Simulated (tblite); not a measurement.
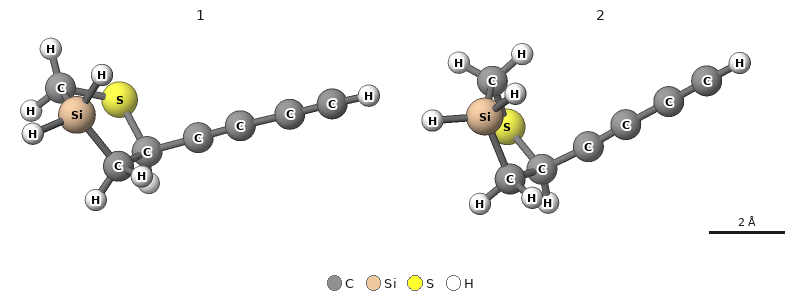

Two geometries of C7H8SSi, drawn at one scale. One is the start of a relaxation, the other its converged end. Style: ball-and-stick. Shown at a tilt.

Level of theory: GFN2-xTB geometry optimisation, gas phase (tblite 0.8.0). 

Q: Which of the two is the end point?

A: Structure 2 is the relaxed one. Over 139 geometry steps the energy falls by 0.604 eV. An H atom moves most after the best rigid fit: 1.94 Å. By element the largest moves are H 1.94 Å, C 0.93 Å, S 0.87 Å, Si 0.24 Å. Near-neighbour distances that change, for instance: C–S 1.786 → 1.851 Å, C–Si 1.848 → 1.909 Å, C–C 1.415 → 1.358 Å, C–C 1.485 → 1.529 Å. Bond angles that change, for instance: C–S–C 106.6° → 96.1°, Si–C–S 97.9° → 106.9°, S–C–H 113.0° → 108.0°. Among other motions, torsion angles change about C–S by about 60°, C–S by about 55°, C–Si by about 45°. Cost: 0.89 s on 1 thread of AMD EPYC 9B45, with other jobs on the host.
